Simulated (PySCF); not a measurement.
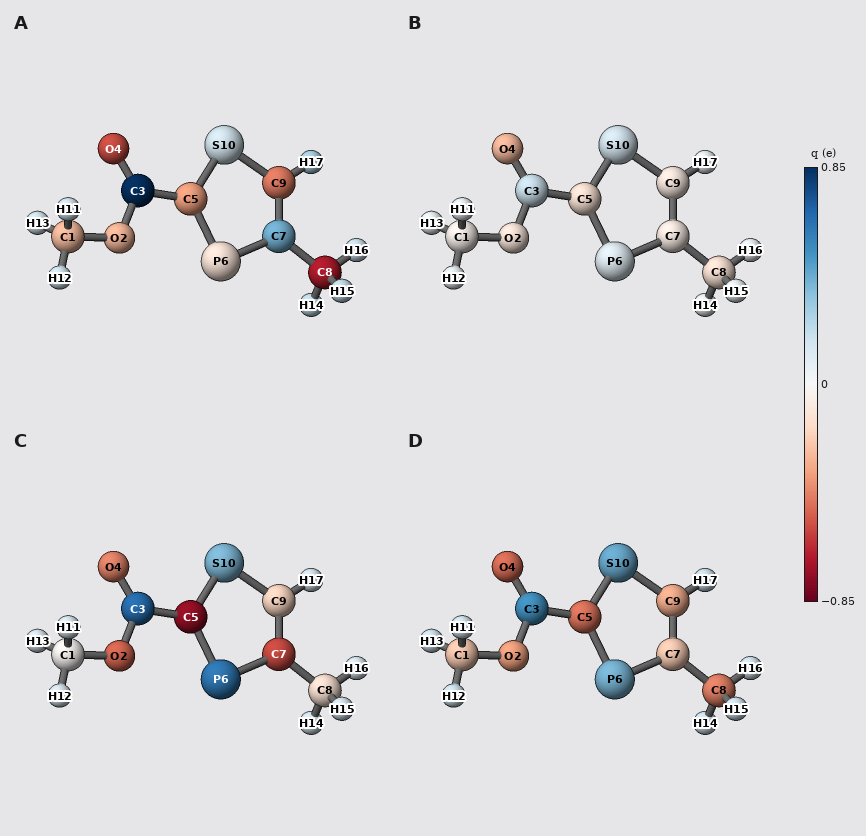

Atomic charges of one calculation by 4 schemes, on one colour scale. The geometry was computed by an optimisation with GFN2-xTB. No frequency run is at hand to confirm it as a minimum. Level of theory: PBE0/pcSseg-1 (PySCF 2.14.0).

### The schemes are ESP-fitted, Hirshfeld, IAO, Mulliken. Which panel shows which?

A ESP-fitted, B Hirshfeld, C Mulliken, D IAO.

List the charges (e), one line for each set of equivalent atoms.

```csv
atom,ESP-fitted,Hirshfeld,Mulliken,IAO
C1,−0.26,−0.03,−0.02,−0.21
O2,−0.27,−0.10,−0.49,−0.34
C3,0.85,0.18,0.64,0.51
O4,−0.55,−0.27,−0.41,−0.47
C5,−0.34,−0.11,−0.73,−0.45
P6,−0.10,0.09,0.60,0.39
C7,0.40,−0.06,−0.55,−0.21
C8,−0.67,−0.12,−0.12,−0.42
C9,−0.44,−0.08,−0.17,−0.31
S10,0.14,0.15,0.38,0.42
"H11, H13",0.13,0.05,0.12,0.15
H12,0.15,0.06,0.13,0.16
"H14, H15",0.20,0.05,0.14,0.16
H16,0.16,0.05,0.12,0.15
H17,0.26,0.06,0.13,0.17
```

The geometry is semi-empirical. Around P such bond lengths and angles can be off by a tenth of an ångström or more and by several degrees, and values that hang on the shape move with them.

Time and hardware: the PBE0/pcSseg-1 NMR shielding run behind this (17 atoms in its input) took 56 s on one thread of Arm Neoverse V1, with a peak memory of 0.97 GiB. The host was shared with other jobs.
